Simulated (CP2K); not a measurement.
# CO (carbon monoxide) at HF/STO-3G

What is the energy change on altering one bond length of CO (carbon monoxide) at HF/STO-3G? 

Program for the calculation: CP2K 2026.2.

8 further runs of the same task are left out: 8 that didn't finish.

### 1 The system as given

CO: 2 atoms, total charge 0, spin state singlet. SMILES: `[C-]#[O+]`. Geometry: relaxed at PBE0-D4/def2-TZVP.

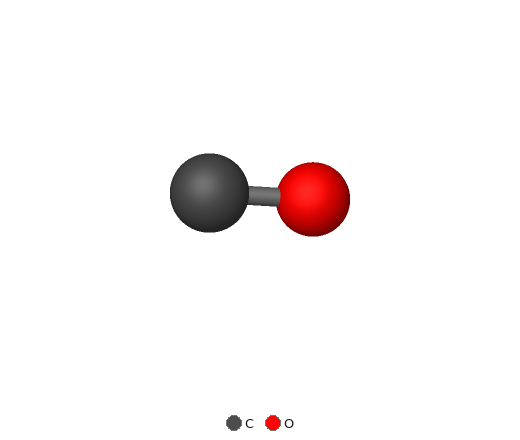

The structure, seen from a chosen angle (carbon dark grey, oxygen red).

### 2 A single-point energy at HF/STO-3G

Input file molecule.xyz:

```xyz
2

C      0.479900    -0.155100     0.247200
O     -0.479900     0.155100    -0.247200
```

Input file qs.inp:

```
&FORCE_EVAL
  METHOD QUICKSTEP
  &DFT
    BASIS_SET_FILE_NAME ./sto_3g.basis
    POTENTIAL_FILE_NAME POTENTIAL
    &QS
      METHOD GAPW
      EPS_DEFAULT 1.0E-10
    &END QS
    &MGRID
      CUTOFF 280
      REL_CUTOFF 50
      NGRIDS 4
    &END MGRID
    &POISSON
      PERIODIC NONE
      POISSON_SOLVER MULTIPOLE
    &END POISSON
    &SCF
      SCF_GUESS ATOMIC
      EPS_SCF 1.0E-07
      MAX_SCF 150
      ADDED_MOS 3
      &DIAGONALIZATION
        ALGORITHM STANDARD
      &END DIAGONALIZATION
      &MIXING
        METHOD DIRECT_P_MIXING
        ALPHA 0.4
      &END MIXING
    &END SCF
    &XC
      &XC_FUNCTIONAL NONE
      &END XC_FUNCTIONAL
      &HF
        FRACTION 1
        &SCREENING
          EPS_SCHWARZ 1.0E-10
        &END SCREENING
        &MEMORY
          MAX_MEMORY 1050
        &END MEMORY
      &END HF
    &END XC
    &PRINT
      &MOMENTS
        PERIODIC F
        REFERENCE COM
        MAX_MOMENT 1
      &END MOMENTS
      &MO ON
        ENERGIES T
        OCCUPATION_NUMBERS T
        NDIGITS 6
        &EACH
          QS_SCF 0
        &END EACH
        ADD_LAST NUMERIC
      &END MO
      &LOWDIN ON
      &END LOWDIN
      &HIRSHFELD OFF
      &END HIRSHFELD
    &END PRINT
  &END DFT
  &SUBSYS
    &CELL
      ABC 8 7.3 7.5
      PERIODIC NONE
    &END CELL
    &TOPOLOGY
      COORD_FILE_NAME molecule.xyz
      COORD_FILE_FORMAT XYZ
      &CENTER_COORDINATES
      &END CENTER_COORDINATES
    &END TOPOLOGY
    &KIND C
      BASIS_SET STO-3G
      POTENTIAL ALL
      LEBEDEV_GRID 194
      RADIAL_GRID 100
    &END KIND
    &KIND O
      BASIS_SET STO-3G
      POTENTIAL ALL
      LEBEDEV_GRID 194
      RADIAL_GRID 100
    &END KIND
  &END SUBSYS
&END FORCE_EVAL

&GLOBAL
  PROJECT qs
  RUN_TYPE ENERGY
  PRINT_LEVEL MEDIUM
&END GLOBAL
```

On the command line:

```
OMP_NUM_THREADS=1 cp2k.psmp -i qs.inp -o qs.out
```

Standard output:

```text
CP2K| version string:                                       CP2K version 2026.2
[...]
 GLOBAL| Method name                                                        CP2K
[...]
 GLOBAL| Run type                                                         ENERGY
[...]
 DFT| Spin restricted Kohn-Sham (RKS) calculation                            RKS
 DFT| Multiplicity                                                             1
[...]
 DFT| Charge                                                                   0
[...]
 QS| Method:                                                                GAPW
[...]
 QS| Density cutoff [a.u.]:                                                140.0
[...]
 QS| Relative density cutoff [a.u.]:                                        25.0
[...]
                             - Atoms:                                          2
[...]
                             - Spherical basis functions:                     10
[...]
 Number of electrons:                                                         14
[...]
     1 P_Mix/Diag. 0.40E+00    0.3     0.60046695      -111.2114322606 -1.11E+02
[...]
    14 DIIS/Diag.  0.72E-07    0.2     0.00000003      -111.2232418568 -5.68E-14
  *** SCF run converged in    14 steps ***
[...]
  Overlap energy of the core charge distribution:               0.00001575274216
  Self energy of the core charge distribution:               -102.02286684691975
  Core Hamiltonian energy:                                    -12.90697260446447
  Hartree energy:                                              20.66037708529340
  Exchange-correlation energy:                                  0.00000000000000
  Hartree-Fock Exchange energy:                               -13.45136754944120
[...]
                     Mulliken Population Analysis
 #  Atom  Element  Kind  Atomic population                           Net charge
       1     C        1          5.797923                              0.202077
       2     O        2          8.202077                             -0.202077
 # Total charge                             14.000000                  0.000000
[...]
  Dipole moment [Debye]
    X= -0.1549371E+00 Y=  0.5053889E-01 Z= -0.8035871E-01  Total=      0.1817064
 ENERGY| Total FORCE_EVAL ( QS ) energy [hartree]           -111.223241856768865
[...]
```

Run time: 4.2 s. Hardware: 1 thread of Intel Xeon Platinum 8259CL at 2.50GHz (Skylake/Cascade Lake), shared host; peak memory 0.34 GiB.

### 3 The distorted shape, same level

Input file molecule.xyz:

```xyz
2

C      1.247744    -0.403261     0.642722
O     -0.479900     0.155100    -0.247200
```

Input file mol.inp:

```
&FORCE_EVAL
  METHOD QUICKSTEP
  &DFT
    BASIS_SET_FILE_NAME ./sto_3g.basis
    POTENTIAL_FILE_NAME POTENTIAL
    &QS
      METHOD GAPW
      EPS_DEFAULT 1.0E-10
    &END QS
    &MGRID
      CUTOFF 280
      REL_CUTOFF 50
      NGRIDS 4
    &END MGRID
    ! cluster boundary conditions
    &POISSON
      PERIODIC NONE
      POISSON_SOLVER MULTIPOLE
    &END POISSON
    &SCF
      SCF_GUESS ATOMIC
      EPS_SCF 1.0E-07
      MAX_SCF 40
      &OT
        MINIMIZER CG
        PRECONDITIONER FULL_SINGLE_INVERSE
      &END OT
      &OUTER_SCF
        EPS_SCF 1.0E-07
        MAX_SCF 10
      &END OUTER_SCF
    &END SCF
    ! functional
    &XC
      &XC_FUNCTIONAL NONE
      &END XC_FUNCTIONAL
      ! exact exchange
      &HF
        FRACTION 1
        &SCREENING
          EPS_SCHWARZ 1.0E-10
        &END SCREENING
        &MEMORY
          MAX_MEMORY 1050
        &END MEMORY
      &END HF
    &END XC
    &PRINT
      &MOMENTS
        PERIODIC F
        REFERENCE COM
        MAX_MOMENT 1
      &END MOMENTS
      &MO_CUBES
        NLUMO 3
        NHOMO -1
        WRITE_CUBE F
      &END MO_CUBES
      &LOWDIN ON
      &END LOWDIN
      &HIRSHFELD OFF
      &END HIRSHFELD
    &END PRINT
  &END DFT
  &SUBSYS
    &CELL
      ABC 8.7 7.6 7.9
      PERIODIC NONE
    &END CELL
    &TOPOLOGY
      COORD_FILE_NAME molecule.xyz
      COORD_FILE_FORMAT XYZ
      &CENTER_COORDINATES
      &END CENTER_COORDINATES
    &END TOPOLOGY
    &KIND C
      BASIS_SET STO-3G
      POTENTIAL ALL
      LEBEDEV_GRID 194
      RADIAL_GRID 100
    &END KIND
    &KIND O
      BASIS_SET STO-3G
      POTENTIAL ALL
      LEBEDEV_GRID 194
      RADIAL_GRID 100
    &END KIND
  &END SUBSYS
&END FORCE_EVAL

&GLOBAL
  PROJECT mol
  RUN_TYPE ENERGY
  PRINT_LEVEL MEDIUM
&END GLOBAL
```

On the command line:

```
OMP_NUM_THREADS=1 cp2k.psmp -i mol.inp -o mol.out
```

Standard output:

```text
CP2K| version string:                                       CP2K version 2026.2
[...]
 GLOBAL| Method name                                                        CP2K
[...]
 GLOBAL| Run type                                                         ENERGY
[...]
 DFT| Spin restricted Kohn-Sham (RKS) calculation                            RKS
 DFT| Multiplicity                                                             1
[...]
 DFT| Charge                                                                   0
[...]
 QS| Method:                                                                GAPW
[...]
 QS| Density cutoff [a.u.]:                                                140.0
[...]
 QS| Relative density cutoff [a.u.]:                                        25.0
[...]
                             - Atoms:                                          2
[...]
                             - Spherical basis functions:                     10
[...]
 Number of electrons:                                                         14
[...]
     1 OT CG       0.80E-01    0.4     2.37616133      -103.0870154738 -1.03E+02
[...]
     4 OT CG       0.24E-01    0.2     0.00000008      -110.8072550885  4.26E-14
  *** SCF run converged in     4 steps ***
[...]
  Overlap energy of the core charge distribution:               0.00000000000000
  Self energy of the core charge distribution:               -102.02286684691975
  Core Hamiltonian energy:                                    -12.44472489739830
  Hartree energy:                                              20.64316983801991
  Exchange-correlation energy:                                  0.00000000000000
  Hartree-Fock Exchange energy:                               -13.49167572083018
[...]
                     Mulliken Population Analysis
 #  Atom  Element  Kind  Atomic population                           Net charge
       1     C        1          5.821736                              0.178264
       2     O        2          8.178264                             -0.178264
 # Total charge                             14.000000                 -0.000000
[...]
  Dipole moment [Debye]
    X=  0.1462400E+01 Y= -0.4734052E+00 Z=  0.7541826E+00  Total=      1.7121673
[...]
 HOMO - LUMO gap [eV] :   13.261757
 ENERGY| Total FORCE_EVAL ( QS ) energy [hartree]           -110.807255088454895
[...]
```

It took 90 s on 1 thread of Intel Xeon Platinum 8259CL at 2.50GHz (Skylake/Cascade Lake), shared host; peak memory 0.38 GiB.

### 4 Outcome

At HF/STO-3G:

| quantity | value |
| --- | --- |
| first shape: total energy | -111.22324 Eh |
| first shape: dipole moment | 0.18 D |
| first shape: HOMO energy | -12.17 eV |
| first shape: LUMO energy | 8.57 eV |
| first shape: HOMO–LUMO gap | 20.74 eV |
| distorted shape: total energy | -110.80726 Eh |
| distorted shape: dipole moment | 1.71 D |
| distorted shape: HOMO energy | -8.06 eV |
| distorted shape: LUMO energy | 5.20 eV |
| distorted shape: HOMO–LUMO gap | 13.26 eV |
| energy change with the C1–O2 bond stretched from 1.123 to 2.022 Å | 11.320 eV |

What this shows: With the C1–O2 bond stretched from 1.123 to 2.022 Å the energy rises by 11.32 eV (1092 kJ/mol). The first shape isn't relaxed at this level, so the change isn't measured from a minimum. A restricted reference can't describe the breaking bond well at this length. The minimal basis adds a large error of its own.
